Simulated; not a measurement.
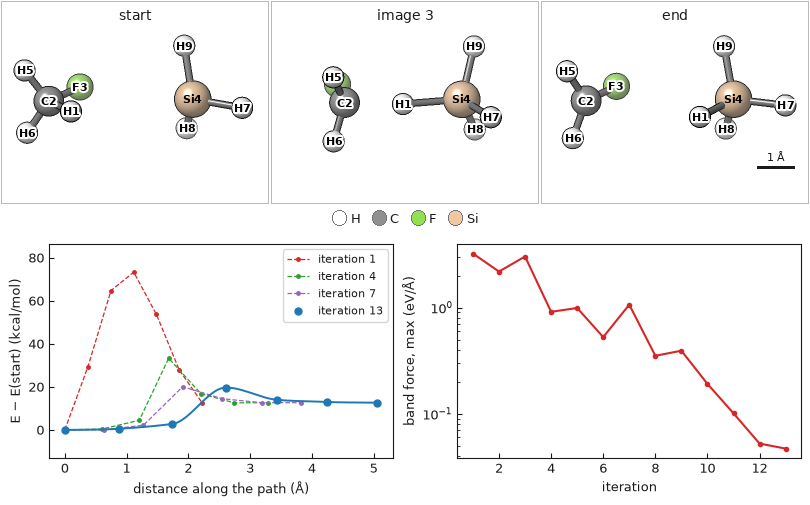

NEB run on CH₆FSi (multiplicity 2), made up of CH3F and SiH$_{3}$. Images are numbered from 0 (start) to 6 (end). The plot follows the band through its iterations. A ball-and-stick model, seen at a tilt.

Computed with UKS PBE0-D4/def2-SVP. Run with 5 movable images; climbing image.

Question: Judge this run.

Answer: The run is converged, with reservations. The band converged in 13 iterations. The largest component of the band force went from 3.2 to 0.047 eV/Å. The climbing image converged on the top of the path. The largest force component is 0.56 eV/Å at the start and 0.41 eV/Å at the end; unless such forces sit on atoms held in place, that end is no minimum, and the barrier measured from it can be far off. The first iteration put the highest image at 73.3 kcal/mol. The highest point, image 3, lies 19.7 kcal/mol above the start and 7.0 kcal/mol above the end; the end is at +12.7 kcal/mol relative to the start.

Limits of the set-up: the start holds two separate molecules, 3.1 Å apart at their closest, whose relative position is a soft coordinate.

The run took 91 s on 4 threads of Arm Neoverse V2 (shared host).
